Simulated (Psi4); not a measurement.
# C2H3ClSi (SMILES ClC1=C[SiH2]1) at MP2/6-311+G(d,p) (density fitting, density fitting for correlation, sweep point 5)

Aim: a single-point energy of C2H3ClSi. Input form: a Python script.

The results are computed with Psi4 1.11.

## (1) The structure to begin with

C2H3ClSi has 7 atoms, charge 0, and is taken as a singlet. SMILES: `ClC1=C[SiH2]1`. The coordinates come from a PBE0-D4/def2-TZVP relaxation.

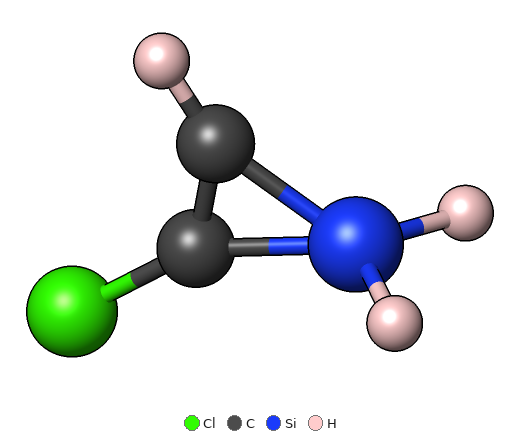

The structure, seen from a chosen angle (chlorine green, carbon dark grey, silicon blue, hydrogen pink).

## (2) A single-point energy at MP2/6-311+G(d,p) (density fitting, density fitting for correlation, sweep point 5)

The input, run.py:

```python
import psi4

psi4.set_memory('1600 MB')
psi4.set_num_threads(1)
psi4.set_output_file('run.log', False)

molecule = psi4.geometry("""
0 1
Cl    -1.169200    -2.293300     0.411500
C     -0.358000    -0.819900     0.163200
C      0.836800    -0.330000     0.466700
Si    -0.185900     0.871600    -0.438900
H      1.727500    -0.673800     0.975600
H     -0.837800     2.011300     0.248800
H      0.047800     1.166200    -1.872600
symmetry c1
""")

options = {'basis': '6-311+G**', 'scf_type': 'df', 'num_frozen_docc': 12, 'orbital_optimizer_package': 'ooo'}
psi4.set_options(options)

energy_value, wavefunction = psi4.energy('mp2', return_wfn=True)
print('E =', round(energy_value, 9))
```

Started as:

```bash
python run.py
```

run.log:

```text
h
    h
    h

    -----------------------------------------------------------------------

    Memory:     1.5 GiB
    Threads:    1
                ecpint, einsums, f̶o̶r̶t̶e̶, gauxc, gcp, g̶d̶m̶a̶, geometric, g̶p̶u̶_̶d̶f̶c̶c̶,
                i̶n̶t̶e̶g̶r̶a̶t̶o̶r̶x̶x̶, i̶p̶i̶, libefp, m̶d̶i̶, m̶p̶2̶d̶, m̶r̶c̶c̶, ooo,
                o̶p̶e̶n̶f̶e̶r̶m̶i̶o̶n̶p̶s̶i̶4̶, pcmsolver, p̶s̶i̶4̶f̶o̶c̶k̶c̶i̶, p̶s̶i̶x̶a̶s̶,
                p̶y̶e̶i̶n̶s̶u̶m̶s̶, r̶e̶s̶p̶, s̶i̶m̶i̶n̶t̶, s̶n̶s̶m̶p̶2̶,
                v̶2̶r̶d̶m̶_̶c̶a̶s̶s̶c̶f̶

   => Loading Basis Set <=

    Name: 6-311+G**
    Role: ORBITAL
    Keyword: BASIS

         ---------------------------------------------------------
                                   SCF
                              RHF Reference
                        1 Threads,   1525 MiB Core
         ---------------------------------------------------------

  ==> Geometry <==

    Molecular point group: c1
    Full point group: C1

    Geometry (in Angstrom), charge = 0, multiplicity = 1:

       Center              X                  Y                   Z               Mass
    ------------   -----------------  -----------------  -----------------  -----------------
         CL          -0.731316441538    -1.547657617312     0.311286458102    34.968852682000
         C            0.079883558462    -0.074257617312     0.062986458102    12.000000000000
         C            1.274683558462     0.415642382688     0.366486458102    12.000000000000
         SI           0.251983558462     1.617242382688    -0.539113541898    27.976926534650
         H            2.165383558462     0.071842382688     0.875386458102     1.007825032230
         H           -0.399916441538     2.756942382688     0.148586458102     1.007825032230
         H            0.485683558462     1.911842382688    -1.972813541898     1.007825032230

  Running in c1 symmetry.

[... 84 lines left out ...]
   @DF-RHF iter SAD:  -825.51222834734301   -8.25512e+02   0.00000e+00
[... 1 line left out ...]
   @DF-RHF iter   2:  -825.83654776314233   -7.31507e-02   1.78845e-03 EDIIS+DIIS
[... 1 line left out ...]
   @DF-RHF iter   4:  -825.86362483076471   -1.50680e-03   1.02628e-04 ADIIS+DIIS
[... 1 line left out ...]
   @DF-RHF iter   6:  -825.86382595657597   -2.18058e-05   1.86806e-05 DIIS
[... 1 line left out ...]
   @DF-RHF iter   8:  -825.86383220564619   -1.32706e-06   2.27742e-06 DIIS
[... 1 line left out ...]
   @DF-RHF iter  10:  -825.86383236978929   -1.56696e-08   4.65445e-07 DIIS
[... 1 line left out ...]
   @DF-RHF iter  12:  -825.86383237587017   -2.90015e-10   3.93519e-08 DIIS
[... 1 line left out ...]
   @DF-RHF iter  14:  -825.86383237590746   -1.01181e-11   7.34570e-09 Converged
[... 23 lines left out ...]
    Final Occupation by Irrep:
[... 9 lines left out ...]
    Nuclear Repulsion Energy =            179.9223186298919188
[... 1 line left out ...]
    Two-Electron Energy =                 492.0260663681445976
[... 15 lines left out ...]
 Dipole X            :         -2.4527735            2.7853499            0.3325764
[... 1 line left out ...]
 Dipole Z            :          1.0710062           -1.1862244           -0.1152182
[... 2 lines left out ...]
 ------------------------------------------------------------------------------------

	total time  =          2 seconds =       0.03 minutes

  //>>>>>>>>>>>>>>>>>>>>>>>>>>>>>>>>>>>//
  //               DFMP2               //
  //<<<<<<<<<<<<<<<<<<<<<<<<<<<<<<<<<<<//

   => Loading Basis Set <=

    Name: (6-311+G** AUX)
    Role: RIFIT
    Keyword: DF_BASIS_MP2

	 --------------------------------------------------------
	                          DF-MP2
	      2nd-Order Density-Fitted Moller-Plesset Theory
	              RMP2 Wavefunction,   1 Threads

	 --------------------------------------------------------

   => Auxiliary Basis Set <=

  Basis Set: (6-311+G** AUX)
    Blend: HEAVY-AUG-CC-PVTZ-RI
    Number of shells: 160
    Number of basis functions: 596
    Number of Cartesian functions: 759
    Spherical Harmonics?: true
    Max angular momentum: 4

	 --------------------------------------------------------
	                 NBF =   122, NAUX =   596
	 --------------------------------------------------------
	   CLASS    FOCC     OCC    AOCC    AVIR     VIR    FVIR
	   PAIRS      12      23      11      99      99       0
	 --------------------------------------------------------

	-----------------------------------------------------------
	 ==================> DF-MP2 Energies <====================
	-----------------------------------------------------------
	 Reference Energy          =    -825.8638323759058721 [Eh]
	 Singles Energy            =      -0.0000000000000000 [Eh]
	 Same-Spin Energy          =      -0.1257454713667587 [Eh]
	 Opposite-Spin Energy      =      -0.3845191991022033 [Eh]
	 Correlation Energy        =      -0.5102646704689621 [Eh]
	 Total Energy              =    -826.3740970463747999 [Eh]
	-----------------------------------------------------------
	 ================> DF-SCS-MP2 Energies <==================
	-----------------------------------------------------------
	 SCS Same-Spin Scale       =       0.3333333333333333 [-]
	 SCS Opposite-Spin Scale   =       1.2000000000000000 [-]
	 SCS Same-Spin Energy      =      -0.0419151571222529 [Eh]
	 SCS Opposite-Spin Energy  =      -0.4614230389226440 [Eh]
	 SCS Correlation Energy    =      -0.5033381960448968 [Eh]
	 SCS Total Energy          =    -826.3671705719507372 [Eh]
	-----------------------------------------------------------

	total time  =          0 seconds =       0.00 minutes
```

On the terminal:

```text
E = -826.374097046
```

Wall time 2.3 s (1 thread of Intel Xeon 6975P-C (Granite Rapids), shared host); peak memory 0.26 GiB.

## (3) Results

Level: MP2/6-311+G** (density fitting, density fitting for correlation, sweep point 5), 12 core orbitals frozen.

| quantity | value |
| --- | --- |
| total energy | -826.37410 Eh |
| HOMO energy (Hartree–Fock orbitals) | -10.33 eV |
| LUMO energy (Hartree–Fock orbitals) | 1.38 eV |
| HOMO–LUMO gap (Hartree–Fock orbitals) | 11.71 eV |
| correlation energy (12 core orbitals frozen) | -510.3 mEh |
